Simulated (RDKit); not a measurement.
# C3H6SSi (SMILES [SiH3]C#CCS): levels of theory compared

We compute a comparison of 3 runs (MMFF94, UFF, extended Hückel) of C3H6SSi. Input form: a Python script.

The calculation is run with RDKit 2026.09.1.

1 further run of the same task is left out (set aside as unsound or not needed).

## Step 1: The structure to begin with

C3H6SSi has 11 atoms, charge 0, and is taken as a singlet. As SMILES, `[SiH3]C#CCS`. The shape is that of a GFN2-xTB optimisation. This is one conformer, not always the lowest.

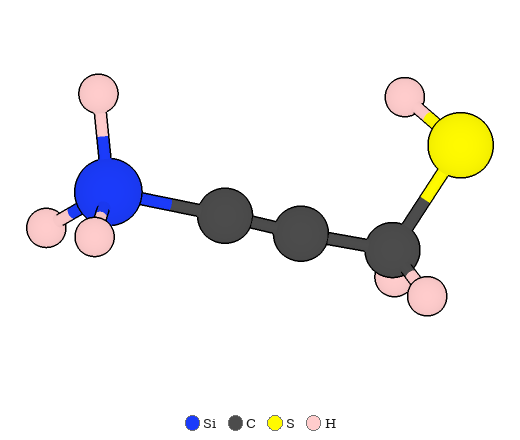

The structure, seen from a chosen angle (silicon blue, carbon dark grey, sulfur yellow, hydrogen pink).

## Step 2: The energy at MMFF94 (run 1)

mol.sdf

```

     RDKit          3D

 11 10  0  0  0  0  0  0  0  0999 V2000
   -2.3219   -0.4449    0.8345 Si  0  0  0  0  0  4  0  0  0  0  0  0
   -0.5658   -0.0633    0.4088 C   0  0  0  0  0  0  0  0  0  0  0  0
    0.5857    0.1991    0.1662 C   0  0  0  0  0  0  0  0  0  0  0  0
    1.9447    0.5012   -0.1971 C   0  0  0  0  0  0  0  0  0  0  0  0
    2.1234    0.7252   -2.0213 S   0  0  0  0  0  0  0  0  0  0  0  0
   -2.8688    0.6944    1.5737 H   0  0  0  0  0  0  0  0  0  0  0  0
   -3.0512   -0.6616   -0.4168 H   0  0  0  0  0  0  0  0  0  0  0  0
   -2.3291   -1.6566    1.6578 H   0  0  0  0  0  0  0  0  0  0  0  0
    2.6258   -0.2943    0.1122 H   0  0  0  0  0  0  0  0  0  0  0  0
    2.2653    1.4506    0.2350 H   0  0  0  0  0  0  0  0  0  0  0  0
    1.5919   -0.4498   -2.3531 H   0  0  0  0  0  0  0  0  0  0  0  0
  2  1  1  0
  3  2  3  0
  4  3  1  0
  5  4  1  0
  6  1  1  0
  7  1  1  0
  8  1  1  0
  9  4  1  0
 10  4  1  0
 11  5  1  0
M  END
$$$$
```

job.py

```python
import json
import numpy as np
from rdkit import Chem
from rdkit.Chem import AllChem

molecule = Chem.MolFromMolFile("mol.sdf", removeHs=False)
symbols = [a.GetSymbol() for a in molecule.GetAtoms()]
start = molecule.GetConformer().GetPositions().copy()

props = AllChem.MMFFGetMoleculeProperties(molecule, mmffVariant="MMFF94")
ff = AllChem.MMFFGetMoleculeForceField(molecule, props)
e = ff.CalcEnergy()
g = np.array(ff.CalcGrad()).reshape(-1, 3)
print(f"MMFF94 energy {e:.5f} kcal/mol, gradient norm {np.linalg.norm(g):.4f} kcal/mol/angstrom")
print("atom  type  charge   gradient")
for i, a in enumerate(symbols):
    print(f"{a:<2}{i + 1:<3} {props.GetMMFFAtomType(i):4d} {props.GetMMFFPartialCharge(i):8.4f}  " + " ".join(f"{c:9.4f}" for c in g[i]))
names = ["Bond", "Angle", "StretchBend", "Oop", "Torsion", "VdW", "Ele"]
terms = []
for name in names:
    for other in names:
        getattr(props, f"SetMMFF{other}Term")(other == name)
    terms.append(AllChem.MMFFGetMoleculeForceField(molecule, props).CalcEnergy())
    print(f"{name:<12} {terms[-1]:11.5f} kcal/mol")
json.dump(dict(symbols=symbols, start=start.tolist(), energy=e, gradient=g.tolist(), charges_other=[props.GetMMFFPartialCharge(i) for i in range(len(symbols))], atom_types=[str(props.GetMMFFAtomType(i)) for i in range(len(symbols))], energy_term_names=names, energy_terms=terms), open("results.json", "w"))
```

Command:

```console
python job.py
```

The program printed:

```text
MMFF94 energy 9.22798 kcal/mol, gradient norm 45.8699 kcal/mol/angstrom
atom  type  charge   gradient
Si1     19   0.8940    -3.4929   -0.3822    2.0239
C 2      4  -0.2940   -18.8836   -4.7840   -1.0143
C 3      4  -0.2000    25.6149    6.8432    0.7036
C 4      1   0.4300   -16.5196   -9.1040   17.1447
S 5     15  -0.4100     0.0282   -0.9811  -10.4544
H 6      5  -0.2000     5.3375   -4.2008   -3.9261
H 7      5  -0.2000     6.1648    1.5750    4.4256
H 8      5  -0.2000     3.1082    5.5973   -4.1650
H 9      5   0.0000    -1.4165   -0.6341   -1.1607
H 10     5   0.0000    -1.8589    1.3425   -5.1256
H 11    71   0.1800     1.9181    4.7281    1.5482
Bond             0.79572 kcal/mol
Angle            0.77849 kcal/mol
StretchBend     -0.15652 kcal/mol
Oop              0.00000 kcal/mol
Torsion          0.36859 kcal/mol
VdW             -0.21691 kcal/mol
Ele              7.65861 kcal/mol
```

Run time: 0.16 s. Hardware: 1 thread of Arm Neoverse V2, shared host.

## Step 3: A single-point energy at UFF (run 2)

mol.sdf is that of step 2.

job.py

```python
import json
import numpy as np
from rdkit import Chem
from rdkit.Chem import AllChem

mol = Chem.MolFromMolFile("mol.sdf", removeHs=False)
symbols = [a.GetSymbol() for a in mol.GetAtoms()]
start = mol.GetConformer().GetPositions().copy()

ff = AllChem.UFFGetMoleculeForceField(mol)
e = ff.CalcEnergy()
g = np.array(ff.CalcGrad()).reshape(-1, 3)
print(f"UFF energy {e:.5f} kcal/mol, gradient norm {np.linalg.norm(g):.4f} kcal/mol/angstrom")
json.dump(dict(symbols=symbols, start=start.tolist(), energy=e, gradient=g.tolist()), open("results.json", "w"))
```

Command:

```console
python job.py
```

The program printed:

```text
UFF energy 2.75208 kcal/mol, gradient norm 80.6936 kcal/mol/angstrom
```

Wall time 0.16 s (1 thread of Arm Neoverse V2, shared host).

## Step 4: The charge distribution at extended Hückel (run 3)

mol.xyz

```xyz
11

Si    -2.321870    -0.444930     0.834500
C     -0.565820    -0.063290     0.408820
C      0.585710     0.199140     0.166180
C      1.944710     0.501150    -0.197100
S      2.123380     0.725220    -2.021270
H     -2.868760     0.694410     1.573660
H     -3.051210    -0.661580    -0.416810
H     -2.329130    -1.656620     1.657840
H      2.625780    -0.294310     0.112230
H      2.265300     1.450570     0.235010
H      1.591910    -0.449750    -2.353070
```

ff.py

```python
import json
import numpy as np
from rdkit import Chem
from rdkit.Chem import AllChem
from rdkit.Chem import rdDetermineBonds
from rdkit.Chem import rdEHTTools

m = Chem.MolFromXYZFile("mol.xyz")
symbols = [a.GetSymbol() for a in m.GetAtoms()]
start = m.GetConformer().GetPositions().copy()

ok, res = rdEHTTools.RunMol(m, keepOverlapAndHamiltonianMatrices=True)
if not ok:
    raise RuntimeError("the extended Hueckel run failed")
eps = np.array(res.GetOrbitalEnergies())
nel = res.numElectrons
homo = (nel + 1) // 2 - 1
print(f"{res.numOrbitals} orbitals, {nel} valence electrons, sum of one-electron energies {res.totalEnergy:.4f} eV")
for i in range(max(0, homo - 5), min(len(eps), homo + 6)):
    print(f"{i + 1:4d} {eps[i]:10.4f} eV", "(HOMO)" if i == homo else "(LUMO)" if i == homo + 1 else "")
q = np.array(res.GetAtomicCharges())
print("Mulliken charges:", " ".join(f"{a}{i + 1}={c:+.3f}" for i, (a, c) in enumerate(zip(symbols, q))))
op = res.GetReducedOverlapPopulationMatrix()
pairs = [(k, i, op[i * (i + 1) // 2 + k]) for i in range(len(symbols)) for k in range(i) if abs(op[i * (i + 1) // 2 + k]) > 0.1]
print("reduced overlap populations above 0.1")
for k, i, p in pairs:
    print(f"  {symbols[k]}{k + 1}-{symbols[i]}{i + 1} {p:7.3f}")
json.dump(dict(symbols=symbols, start=start.tolist(), energy=res.totalEnergy * 23.060548, homo=eps[homo], lumo=eps[homo + 1] if homo + 1 < len(eps) else None, orbital_energies=eps.round(4).tolist(), charges_mulliken=q.tolist(), bond_orders=[[k + 1, i + 1, round(p, 4)] for k, i, p in pairs], nel=nel), open("results.json", "w"))
```

Command:

```console
python ff.py
```

The program printed:

```text
26 orbitals, 28 valence electrons, sum of one-electron energies -469.1177 eV
   9   -14.4065 eV
  10   -13.8535 eV
  11   -13.2746 eV
  12   -13.1555 eV
  13   -12.2072 eV
  14   -10.7357 eV (HOMO)
  15    -6.9471 eV (LUMO)
  16    -6.9346 eV
  17    -0.8833 eV
  18     5.1775 eV
  19     6.0357 eV
Mulliken charges: Si1=+0.957 C2=-0.483 C3=+0.013 C4=+0.004 S5=+0.123 H6=-0.212 H7=-0.214 H8=-0.214 H9=+0.028 H10=+0.035 H11=-0.038
reduced overlap populations above 0.1
  Si1-C2   0.743
  C2-C3   1.905
  C3-C4   0.879
  C4-S5   0.604
  Si1-H6   0.738
  Si1-H7   0.737
  Si1-H8   0.737
  C4-H9   0.780
  C4-H10   0.781
  S5-H11   0.732
```

Run time: 0.16 s. Hardware: 1 thread of Arm Neoverse V2, shared host.

Atomic charges (e):

| atom | Mulliken |
| --- | --- |
| Si1 | +0.957 |
| C2 | -0.483 |
| C3 | +0.013 |
| C4 | +0.004 |
| S5 | +0.123 |
| H6 | -0.212 |
| H7 | -0.214 |
| H8 | -0.214 |
| H9 | +0.028 |
| H10 | +0.035 |
| H11 | -0.038 |

## Step 5: All runs side by side

| run | level | task | energy (Eh) | largest force (eV/Å) | wall time |
| --- | --- | --- | --- | --- | --- |
| 1 | MMFF94 | energy | 0.014706 | 1.150 | 0.16 s |
| 2 | UFF | energy | 0.004386 | 1.957 | 0.16 s |
| 3 | extended Hückel | properties | -17.239757 | – | 0.16 s |

## Step 6: Summary of results

```
                      quantity         value
run 3: sum of orbital energies  -17.23976 Eh
            run 3: HOMO energy     -10.74 eV
            run 3: LUMO energy      -6.95 eV
          run 3: HOMO–LUMO gap       3.79 eV
```

**Reading.** Force-field and semi-empirical energies have zeros of their own, so their totals don't compare. All runs together took 0.48 s, the longest 0.16 s.
